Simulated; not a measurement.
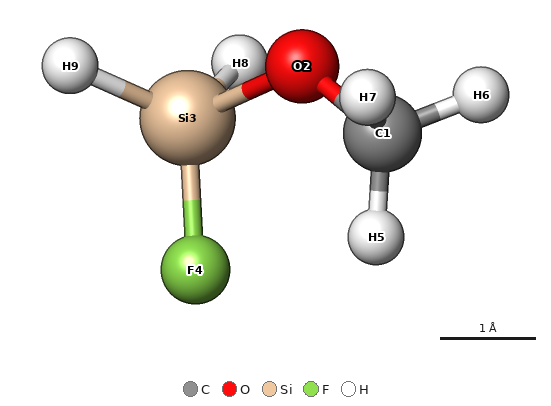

**Figure 1.** The structure (ball-and-stick view, seen at a tilt; atoms are numbered from 1 in the order of the input).

**CH5FOSi (charge +1): single-point calculation**

- system: CH5FOSi, charge +1, multiplicity 2
- method: B3LYP/def2-SVP, UKS

The geometry was optimised with B3LYP/def2-SVP.

Input
```yaml
crystal:
  periodic: [false, false, false]
  atoms:
    - {symbol: C, position_ang: [-0.206186, 1.137906, -0.732868]}
    - {symbol: O, position_ang: [-0.376462, 0.376554, 0.390542]}
    - {symbol: Si, position_ang: [0.228474, -1.239194, 0.814012]}
    - {symbol: F, position_ang: [1.080828, -1.688494, -0.460352]}
    - {symbol: H, position_ang: [0.407836, 0.676693, -1.518294]}
    - {symbol: H, position_ang: [-1.228436, 1.449312, -1.082797]}
    - {symbol: H, position_ang: [0.171039, 2.143647, -0.398967]}
    - {symbol: H, position_ang: [-1.041276, -1.978761, 0.971832]}
    - {symbol: H, position_ang: [1.052585, -0.923862, 1.999691]}
basis:
  gaussian: {orbitals: def2-SVP}
total_charge: 1
hamiltonian: {xc: {name: B3LYP}}
magnetization: {spin_polarized: true, initial_magnetization: 1}
```

Launch command:
```bash
dft run input.yaml --threads 1 --pin off --max-ram 3480MiB --events-out events.jsonl --progress --plain --runs-dir runs
```

Output
```
Functional definition: B3LYP
  name "B3LYP"
  parameter a0 = 0.2
  parameter ax = 0.72
  parameter ac = 0.81
  exchange = (1 - a0 - ax)*slater_x + ax*b88_x + a0*exact_x
  correlation = (1 - ac)*vwn_rpa_c + ac*lyp_c
827 factors; integrals over basis functions are off by at most 1.1e-3 eV
mean field evaluation 1: about -13727.2543 eV, gradient 6.5e1 eV
mean field evaluation 2: about -13584.2567 eV, gradient 1.6e2 eV
mean field evaluation 4: about -13742.9629 eV, gradient 2.7e1 eV
mean field evaluation 8: about -13745.5958 eV, gradient 2.7e-1 eV
mean field evaluation 16: about -13745.6954 eV, gradient 1.5e-3 eV
mean field -13745.69535168 eV, -505.1449870073 hartree, gradient 4.7e-5 eV, S^2 0.754468; 2 other end points of the search recorded, 0 dependent functions left out
reference -13745.69557565 eV, -505.1449952381 hartree; 21, 20 occupied and 64, 65 virtual orbitals, 827 factors
Total energy: -13745.69557565 eV, -505.1449952381 hartree
```

Key numbers

| quantity | value |
| --- | --- |
| outcome | converged |
| total energy | −505.144995 hartree |
| basis functions | 85 |
| ⟨S²⟩ | 0.754 |
| SCF solution under orbital rotations | stable |
| hardware | 1 thread of Arm Neoverse N1, 24 GiB of memory available, shared host |
| wall time | 7.8 s |
| peak memory | 0.2 GiB |
